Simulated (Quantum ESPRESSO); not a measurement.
# blue phosphorene, 2 layers, AB stacking: a series in the field along the normal, part 2 of 4

Aim: how the results for blue phosphorene, 2 layers, AB stacking change with the field along the normal.

Quantum ESPRESSO 7.5; plane-wave DFT, PBE, GBRV ultrasoft pseudopotentials.

So far. Step 2 (Relaxing cell and ions of the reference):  The last row is no step: it is a fresh SCF in the final cell with a new plane-wave basis, +0 meV from the row before.

## (3) Self-consistent run, 0 V/Å

The self-consistent run of this member.

Level of this step: plane-wave DFT, PBE, GBRV ultrasoft pseudopotentials (Quantum ESPRESSO 7.5).

The input, m0.scf.in:

```
&control
  prefix = 'm0.scf'
  outdir = './out'
  pseudo_dir = './pseudo'
  calculation = 'scf'
  tprnfor = .true.
  tefield = .true.
  dipfield = .true.
/
&system
  ibrav = 0
  nat = 4
  ntyp = 1
  ecutwfc = 40
  ecutrho = 200
  occupations = 'smearing'
  smearing = 'fd'
  degauss = 0.002
  edir = 3
  emaxpos = 0.97
  eopreg = 0.04
  eamp = 0.0
  nbnd = 16
/
&electrons
  conv_thr = 1e-09
  mixing_beta = 0.4
  electron_maxstep = 120
  mixing_mode = 'plain'
/
ATOMIC_SPECIES
  P   30.9738  p_pbe_v1.5.uspp.F.UPF
CELL_PARAMETERS angstrom
  3.25763677000000 0.00000000000000 0.00000000000000
  -1.62881838500000 2.82119619900000 0.00000000000000
  0.00000000000000 0.00000000000000 22.68000000000000
ATOMIC_POSITIONS crystal
  P   0.666666666700 0.333333333300 0.371205210300
  P   0.333333333300 0.666666666700 0.425984375400
  P   0.000000000000 0.000000000000 0.574015624600
  P   0.666666666700 0.333333333300 0.628794789700
K_POINTS automatic
  12 12 1 0 0 0
```

The run is started by

```sh
OMP_NUM_THREADS=1 mpirun -n 4 pw.x -nk 4 -in m0.scf.in > m0.scf.out
```

Log:

```text
[banner, memory and clock lines left out]
Program PWSCF v.7.5 starts
[citation notice left out]

[...]
bravais-lattice index     =            0
     lattice parameter (alat)  =       6.1560  a.u.
     unit-cell volume          =    1406.6162 (a.u.)^3
     number of atoms/cell      =            4
     number of atomic types    =            1
     number of electrons       =        20.00
     number of Kohn-Sham states=           16
     kinetic-energy cutoff     =      40.0000  Ry
     charge density cutoff     =     200.0000  Ry
     scf convergence threshold =      1.0E-09
     mixing beta               =       0.4000
     number of iterations used =            8  plain     mixing
     Exchange-correlation=  SLA  PW   PBX  PBC
                           (   1   4   3   4   0   0   0)

[...]
PseudoPot. # 1 for P  read from file:
     ./pseudo/p_pbe_v1.5.uspp.F.UPF
     Pseudo is Ultrasoft + core correction, Zval =  5.0
     Generated by new atomic code, or converted to UPF format
     Using radial grid of  903 points,  6 beta functions with:
                l(1) =   0
                l(2) =   0
                l(3) =   1
                l(4) =   1
                l(5) =   2
                l(6) =   2
     Q(r) pseudized with  8 coefficients,  rinner =    1.300   1.300   1.300
                                                       1.300   1.300

     atomic species   valence    mass     pseudopotential
     P                 5.00    30.97380     P ( 1.00)

     No symmetry found

[...]
number of k points=    74  Fermi-Dirac smearing, width (Ry)=  0.0020
[...]
Dense  grid:    67063 G-vectors     FFT dimensions: (  27,  27, 200)

     Smooth grid:    48269 G-vectors     FFT dimensions: (  25,  25, 180)

     Initial potential from superposition of free atoms

     starting charge      19.9994, renormalised to      20.0000

     negative rho (up, down):  8.691E-05 0.000E+00

     Adding external electric field

     Computed dipole along edir(3) :
        Dipole               -0.0000 Ry au,         -0.0000 Debye
        Dipole field         -0.0000 Ry au,

        Potential amp.        0.0000 Ry
        Total length         41.1446 bohr

     Starting wfcs are   16 randomized atomic wfcs

     per-process dynamical memory:    67.1 Mb

     Self-consistent Calculation

     iteration #  1     ecut=    40.00 Ry     beta= 0.40
     Davidson diagonalization with overlap
     ethr =  1.00E-02,  avg # of iterations =  3.4

     Threshold (ethr) on eigenvalues was too large:
     Diagonalizing with lowered threshold

     Davidson diagonalization with overlap
     ethr =  3.00E-04,  avg # of iterations =  3.1

     negative rho (up, down):  1.341E-04 0.000E+00

     Adding external electric field

     Computed dipole along edir(3) :
        Dipole                0.0002 Ry au,          0.0004 Debye
        Dipole field          0.0000 Ry au,

        Potential amp.       -0.0001 Ry
        Total length         41.1446 bohr

     total energy              =     -62.06124044 Ry
     estimated scf accuracy    <       0.06179928 Ry

     iteration #  2     ecut=    40.00 Ry     beta= 0.40
[...]
negative rho (up, down):  1.765E-04 0.000E+00

[...]
Dipole               -0.0003 Ry au,         -0.0008 Debye
[...]
total energy              =     -62.05868999 Ry
     estimated scf accuracy    <       0.01821256 Ry

     iteration #  3     ecut=    40.00 Ry     beta= 0.40
[...]
negative rho (up, down):  1.878E-04 0.000E+00

[...]
Dipole                0.0002 Ry au,          0.0004 Debye
[...]
total energy              =     -62.05963965 Ry
     estimated scf accuracy    <       0.00317213 Ry

     iteration #  4     ecut=    40.00 Ry     beta= 0.40
[...]
negative rho (up, down):  1.910E-04 0.000E+00

[...]
Dipole               -0.0004 Ry au,         -0.0010 Debye
[...]
total energy              =     -62.06004525 Ry
     estimated scf accuracy    <       0.00042260 Ry

     iteration #  5     ecut=    40.00 Ry     beta= 0.40
[...]
negative rho (up, down):  1.973E-04 0.000E+00

[...]
Dipole                0.0002 Ry au,          0.0005 Debye
[...]
total energy              =     -62.06027910 Ry
     estimated scf accuracy    <       0.00013850 Ry

     iteration #  6     ecut=    40.00 Ry     beta= 0.40
[...]
negative rho (up, down):  2.015E-04 0.000E+00

[...]
Dipole               -0.0022 Ry au,         -0.0055 Debye
[...]
total energy              =     -62.06029831 Ry
     estimated scf accuracy    <       0.00002943 Ry

[...]
iteration # 10     ecut=    40.00 Ry     beta= 0.40
[...]
negative rho (up, down):  2.059E-04 0.000E+00

[...]
Dipole                0.0000 Ry au,          0.0000 Debye
[...]
total energy              =     -62.06031447 Ry
     estimated scf accuracy    <       0.00000003 Ry

     iteration # 11     ecut=    40.00 Ry     beta= 0.40
[...]
negative rho (up, down):  2.062E-04 0.000E+00

[...]
Dipole               -0.0000 Ry au,         -0.0000 Debye
[...]
total energy              =     -62.06031448 Ry
     estimated scf accuracy    <       0.00000001 Ry

     iteration # 12     ecut=    40.00 Ry     beta= 0.40
[...]
negative rho (up, down):  2.064E-04 0.000E+00

[...]
Dipole               -0.0000 Ry au,         -0.0000 Debye
[...]
total energy              =     -62.06031448 Ry
     estimated scf accuracy    <          1.9E-09 Ry

     iteration # 13     ecut=    40.00 Ry     beta= 0.40
[...]
negative rho (up, down):  2.066E-04 0.000E+00

[...]
Dipole                0.0000 Ry au,          0.0000 Debye
[...]
End of self-consistent calculation

          k = 0.0000 0.0000 0.0000 (  6027 PWs)   bands (ev):

   -15.9203 -15.8527  -8.4827  -7.8217  -2.7628  -1.7221  -1.7221  -1.7185
    -1.7185  -1.2630   2.2714   2.2714   2.2807   2.3628   2.3628   2.3631

          k = 0.0000 0.0962 0.0000 (  6005 PWs)   bands (ev):

   -15.8064 -15.7391  -8.3973  -7.7482  -2.7353  -2.6168  -2.5703  -1.9866
    -1.9647  -1.2111   1.9670   2.0567   2.5927   2.6904   3.1385   3.2165

[...]
the Fermi energy is    -0.4907 ev

!    total energy              =     -62.06031448 Ry
     estimated scf accuracy    <          4.0E-11 Ry
     smearing contrib. (-TS)   =      -0.00000000 Ry
     internal energy E=F+TS    =     -62.06031448 Ry

     The total energy is F=E-TS. E is the sum of the following terms:
     one-electron contribution =    -426.20502340 Ry
     hartree contribution      =     217.22722909 Ry
     xc contribution           =     -23.58407809 Ry
     ewald contribution        =     170.50155792 Ry
     electric field correction =       0.00000000 Ry

     convergence has been achieved in  13 iterations

     negative rho (up, down):  2.066E-04 0.000E+00

     Forces acting on atoms (cartesian axes, Ry/au):

     atom    1 type  1   force =    -0.00000001   -0.00000002   -0.00290850
     atom    2 type  1   force =    -0.00000001    0.00000006   -0.00249144
     atom    3 type  1   force =    -0.00000003   -0.00000004    0.00249161
     atom    4 type  1   force =     0.00000004    0.00000000    0.00290833

     Total force =     0.005416     Total SCF correction =     0.000011

[...]
```

Elapsed: 46 s, on 4 MPI ranks of Arm Neoverse V1, shared host; peak memory 0.47 GiB.

Numbers from this step:

- free energy: -844.3736 eV
- Fermi energy: -0.4907 eV
- dipole along the normal: 0 e·Å
- valence top, on the run's zero: -1.116 eV
- conduction bottom, on the run's zero: 0.1175 eV
- gap by band count: 1.233 eV

## (4) Electrostatic potential, 0 V/Å

plot_num = 11 writes the bare and Hartree potential, from which vacuum levels or, in a crystal, the mean potential are read.

The input, m0.pot.in:

```
&inputpp
  prefix = 'm0.scf'
  outdir = './out'
  filplot = 'm0.pot.dat'
  plot_num = 11
/
```

The run is started by

```sh
OMP_NUM_THREADS=1 mpirun -n 4 pp.x -in m0.pot.in > m0.pot.out
```

Log:

```text
[banner, memory and clock lines left out]
Program POST-PROC v.7.5 starts

          URL

     ./out/m0.scf.save/

     IMPORTANT: XC functional enforced from input :
     Exchange-correlation= PBE
                           (   1   4   3   4   0   0   0)
     Any further DFT definition will be discarded
     Please, verify this is what you really want

     negative rho (up, down):  2.066E-04 0.000E+00

     Adding external electric field

     Computed dipole along edir(3) :
        Dipole                0.0000 Ry au,          0.0000 Debye
        Dipole field          0.0000 Ry au,

        Potential amp.       -0.0000 Ry
        Total length         41.1446 bohr

     Calling punch_plot, plot_num =  11

     Adding external electric field

     Computed dipole along edir(3) :
        Dipole                0.0000 Ry au,          0.0000 Debye
        Dipole field          0.0000 Ry au,

        Potential amp.       -0.0000 Ry
        Total length         41.1446 bohr

     Writing data to file  m0.pot.dat
     Message from routine chdens:
     namelist plot not found or invalid, exiting
```

Run time: 0.79 s. Hardware: 4 MPI ranks; peak memory 0.1 GiB.

Read from the output:

```
slope of the potential above                                          : 5.98e-5 eV/Å
upper vacuum line continued to the top atoms, over the valence top    : 5.646 eV
slope of the potential below                                          : -4.50e-5 eV/Å
lower vacuum line continued to the bottom atoms, over the valence top : 5.646 eV
vacuum level at the upper face over the valence top of the mesh       : 5.647 eV
vacuum level at the lower face over the valence top of the mesh       : 5.647 eV
```

The potential energy, planar mean oscillates, so the rows of the table below give means over windows of 2 Å about each position, cut where the curve ends. Its maxima inside the range that stand out by 2 % of the span (Å: eV): 9.1: -9.10, 11.3: 4.82, 13.6: -9.10. Its minima: 8.5: -13.7, 9.6: -13.7, 13.0: -13.7, 14.2: -13.7.

Electrostatic potential energy of an electron, with the sawtooth; zero at the highest filled level of the SCF mesh. Table of potential energy, planar mean by z; means over each step:

```csv
z (Å),"potential energy, planar mean (eV)"
0,5.65
2,5.65
4,5.65
6,5.49
8,-5.24
10,-5.83
12,-0.319
14,-10.2
16,4.59
18,5.64
20,5.65
22,5.65
```

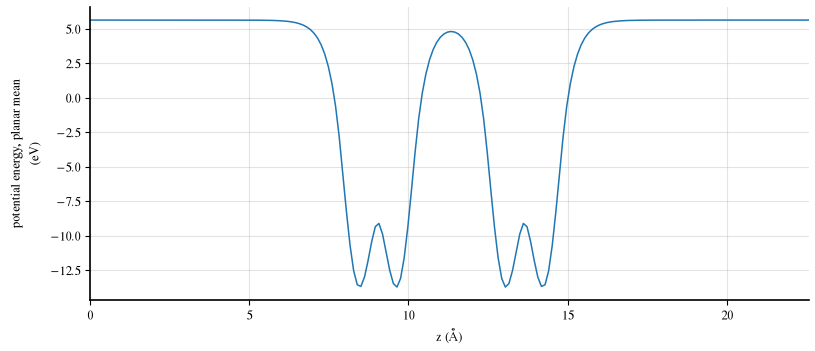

Potential energy, planar mean, plotted against z.

(Continued in part 3 of 4.)

[Logs are printed without paths, hosts, clocks, repeated set-up lines and the standing remarks that a program may print on its own settings, such as how far it seeks lower states.]

[Hosts, paths, dates, database ids (printed as entryN), source tags and the programs' standing remarks are cut or masked in the printed files.]

[Maps of the electrostatic potential energy from the unnamed code leave out the sawtooth potential of an applied field or a dipole correction, so their vacuum need not be flat; planar profiles and work functions include it.]
